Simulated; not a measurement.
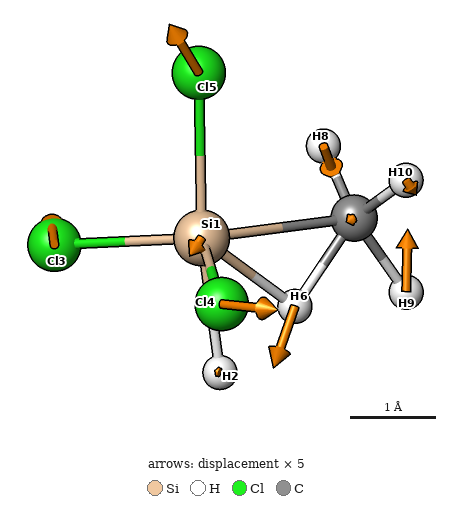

This is a saddle-point search of CH5Cl3Si. The starting structure is drawn; orange arrows show the displacements, 5 times their true length. The two geometries are superimposed by the best rigid fit.

A ball-and-stick model, seen at a tilt.

Theory: RKS BLYP-D4/STO-3G.

Input file:
```yaml
crystal:
  periodic: [false, false, false]
  atoms:
    - {symbol: Si, position_ang: [-0.580894, 0.756007, -0.012472]}
    - {symbol: H, position_ang: [-1.582503, -0.528021, -0.410177]}
    - {symbol: Cl, position_ang: [-1.035584, 1.470846, -1.884844]}
    - {symbol: Cl, position_ang: [-1.809526, 0.911976, 1.632795]}
    - {symbol: Cl, position_ang: [0.802204, 2.115911, 0.492887]}
    - {symbol: H, position_ang: [-0.376525, -0.873645, -0.244498]}
    - {symbol: C, position_ang: [0.843454, -0.812065, 0.086887]}
    - {symbol: H, position_ang: [1.592421, -0.312867, -0.562265]}
    - {symbol: H, position_ang: [0.633187, -1.990752, -0.111059]}
    - {symbol: H, position_ang: [1.182034, -0.643000, 1.130900]}
basis:
  gaussian: {orbitals: STO-3G}
hamiltonian: {xc: {name: BLYP}, dispersion: d4}
saddle:
  f_tol: 0.05
  max_steps: 40
  mode_guess:
    - [0.3938, 0.0359, 0.0908]
    - [0.2025, -0.2452, 0.0025]
    - [-0.0315, -0.1031, 0.1053]
    - [0.0505, -0.0921, -0.1250]
    - [0.0828, 0.1658, 0.0329]
    - [-0.7211, -0.1136, -0.1901]
    - [-0.0009, 0.1740, 0.0270]
    - [0.0799, 0.0063, 0.0311]
    - [-0.1131, 0.1599, 0.0084]
    - [0.0571, 0.0121, 0.0171]
```

Launched with:
```bash
dft run in.yaml --threads 8 --pin off --events-out ev --progress --plain --max-ram 19148MiB
```

What happened in the run?

Answer. The atom that moves furthest after the best rigid fit is Cl3 (0.20 Å). Largest moves by element: Cl 0.20 Å, H 0.16 Å, Si 0.06 Å, C 0.03 Å. Among the contacts that change: Si1–Cl5 2.004 → 2.184 Å, H6–C7 1.266 → 1.403 Å, Si1–Cl3 2.055 → 2.154 Å, C7–H9 1.214 → 1.123 Å. Bond angles that change, for instance: H8–C7–H9 117.3° → 105.7°, Cl3–Si1–Cl4 124.7° → 135.0°, Si1–C7–H9 126.5° → 132.2°. The energy falls by 0.935 eV in 11 geometry steps. The largest force component goes from 3.9 to 0.0013 eV/Å. The forces were under the threshold at step 8 (counted from 0), but the run went on from there.

Limits of the set-up: STO-3G is a minimal basis, so the numbers are rough.

Timing: the run behind this (10 atoms in its input) needed 66 s on 8 threads of Intel Xeon at 2.5 GHz. The host was shared, so the time is rough. The program was a development build.
